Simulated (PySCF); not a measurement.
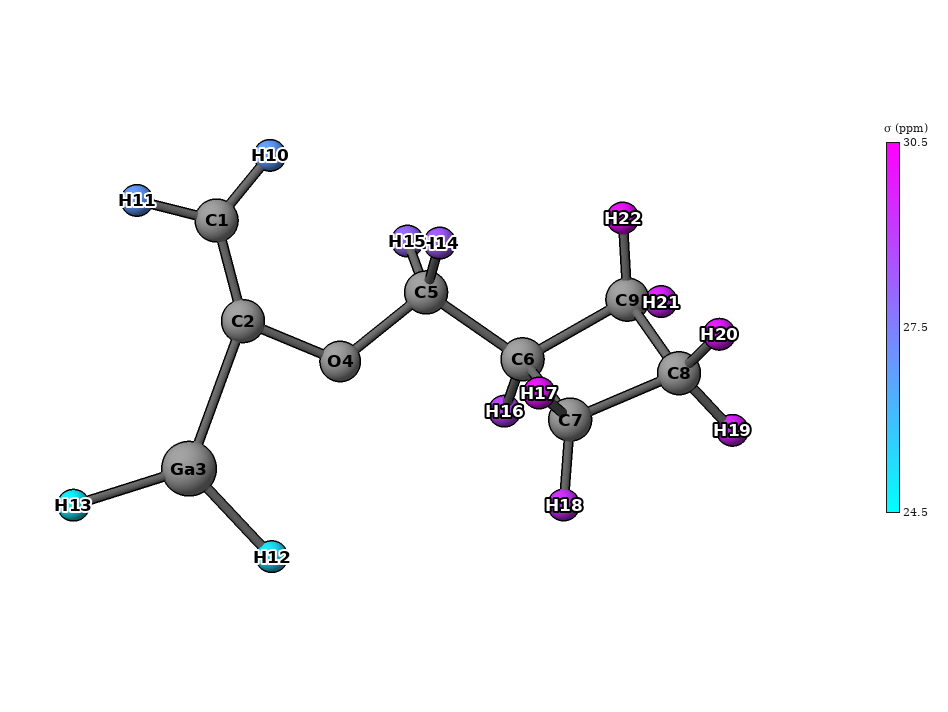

Atoms are coloured by their isotropic NMR shieldings (H only, the others grey). The geometry was computed by an optimisation with GFN2-xTB. No frequency run is at hand to confirm it as a minimum. Properties computed with GIAO PBE0/pcSseg-1 NMR shielding, non-relativistic, gas phase (PySCF 2.14.0).

List the isotropic NMR shieldings of the H atoms.

```
atom  σ (ppm)
 H10    26.76
 H11    26.85
 H12    25.26
 H13    24.92
 H14    28.32
 H15    28.00
 H16    28.91
 H17    29.94
 H18    29.32
 H19    29.63
 H20    29.82
 H21    29.58
 H22    30.08
```

The geometry is semi-empirical. Around Ga such bond lengths and angles can be off by a tenth of an ångström or more and by several degrees, and values that hang on the shape move with them.

The PBE0/pcSseg-1 NMR shielding run behind this (22 atoms in its input) took 2.2 min (wall time) on one thread of Arm Neoverse N1, with a peak memory of 1.2 GiB. The host was shared, so the time is rough.
